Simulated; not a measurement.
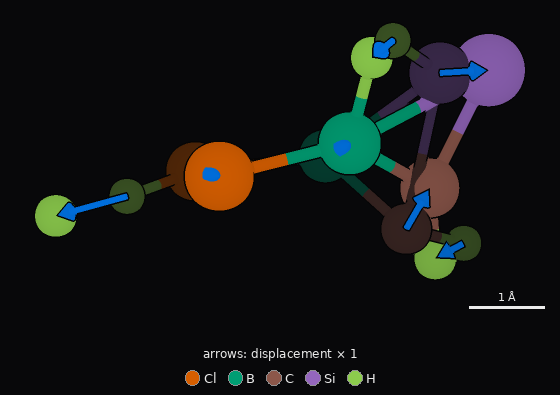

This is a relaxation of CH₃BClSi (charge −1). The starting structure is drawn faded, the final one solid; blue arrows show the displacements, at their true length. The two geometries are superimposed by the best rigid fit.

Style: ball-and-stick. Shown at a tilt.



Theory: RKS PBE-D4/def2-SVPD.

Input file:
```yaml
crystal:
  periodic: [false, false, false]
  atoms:
    - {symbol: Cl, position_ang: [-2.212961, -0.786349, 0.623207]}
    - {symbol: B, position_ang: [-0.596160, -0.559581, -0.142294]}
    - {symbol: C, position_ang: [0.687947, -0.233633, 0.537777]}
    - {symbol: Si, position_ang: [0.382626, 0.434683, -1.489127]}
    - {symbol: H, position_ang: [1.618188, -0.735023, 0.284512]}
    - {symbol: H, position_ang: [-3.130710, -0.297428, 1.452418]}
    - {symbol: H, position_ang: [-0.622488, 1.591842, -1.311878]}
basis:
  gaussian: {orbitals: def2-SVPD}
total_charge: -1
hamiltonian: {xc: pbe, dispersion: d4}
relax: {f_tol: 0.03, max_steps: 250}
```

Command:
```bash
dft run in.yaml --threads 2 --pin off --events-out ev --progress --plain --max-ram 4352MiB
```

Describe the change and its energy.

Answer. Over 18 accepted moves (19 points after the start) the energy falls by 2.830 eV. Largest force component: 4.8 eV/Å at the start, 0.022 eV/Å at the end. The line search rejected the trial step at point 12 of the run, counted from 0. The atom that moves furthest after the best rigid fit is H6 (1.13 Å). Largest moves by element: H 1.13 Å, B 0.89 Å, Cl 0.81 Å, Si 0.72 Å, C 0.69 Å. Near-neighbour distances that change, for instance: B2–H7 2.449 → 1.272 Å, Cl1–H6 1.330 → 2.303 Å, Si4–H7 1.543 → 2.004 Å, C3–Si4 2.156 → 1.780 Å. New bonds form, among them: B2–H7 (2.45 → 1.27 Å). Bonds break, among them: Cl1–H6 (1.33 → 2.30 Å). Bond angles that change, for instance: Si4–C3–H5 92.6° → 139.3°, B2–C3–Si4 61.1° → 87.2°, C3–B2–Si4 76.7° → 51.8°. Cost: 58 s on 2 threads of Intel Xeon Platinum 8259CL @ 2.50GHz, on a shared host.
